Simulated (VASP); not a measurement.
# States at the faces of Si(110)

A slab of Si with (110) faces, 18 atoms in 9 layers, relaxed. An r²SCAN calculation by VASP (a plane-wave cutoff of 320 eV and 6 × 5 × 1 k-points). The map gives the density of states of the atoms at each height, an atom.

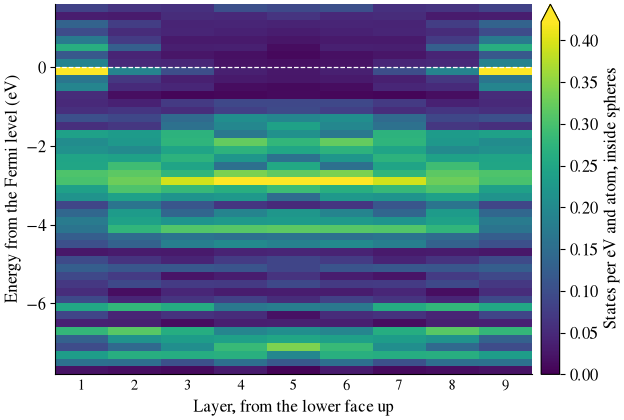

The slab has no gap, though the bulk crystal has one of 0.93 eV in the same calculation: states of the two faces fill it. The atoms at the faces have strong peaks near −0.1 eV and 0.5 eV, where the middle of the slab has far fewer states. Real surfaces can reconstruct in ways that this small, symmetric cell doesn't allow, which can remove such states. r²SCAN gaps are as a rule too small.

Measured cost: 4.1 min on 4 MPI ranks of Intel Xeon 6975P-C (Granite Rapids), shared host (VASP, SCF and bands, r2SCAN, Si, 18 atoms, k-mesh 6×5×1, cutoff 320 eV).
